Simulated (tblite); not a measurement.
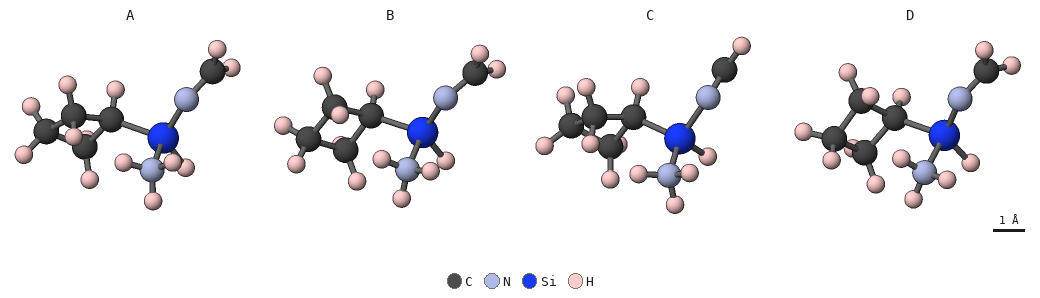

4 geometries from one relaxation of C$_{5}$H$_{13}$N$_{2}$Si (charge +1), in shuffled order. A ball-and-stick model, seen from a free direction.

All numbers below come from GFN2-xTB geometry optimisation, gas phase in tblite. 

### Put them in the order of the run, from the start to the converged end.

C, A, B, D. They are steps 0, 56, 118, 164, at +1.155 eV, +0.077 eV, +0.047 eV relative to the last. The largest moves after the best rigid fit, 1.68 Å, are those of H atoms. Largest moves by element: H 1.68 Å, C 0.76 Å, Si 0.52 Å, N 0.43 Å. Some distances before and after: N–Si 1.773 → 1.927 Å, N–Si 1.797 → 1.700 Å, C–Si 1.841 → 1.889 Å, H–N 1.061 → 1.018 Å. Among the angles between lasting bonds that change: C–N–Si 119.3° → 140.5°, N–Si–H 106.0° → 126.4°, N–Si–N 107.1° → 94.4°. Among other motions, torsion angles change about C–C by about 40°, C–C by about 40°, C–C by about 40°. Over 164 geometry steps the energy falls by 1.155 eV.

Timing: the GFN2-xTB geometry optimisation behind this (21 atoms in its input) took 3.5 s (wall time) on one thread of AMD EPYC 7571, with a peak memory of 0.18 GiB. The host was shared, so the time is rough.
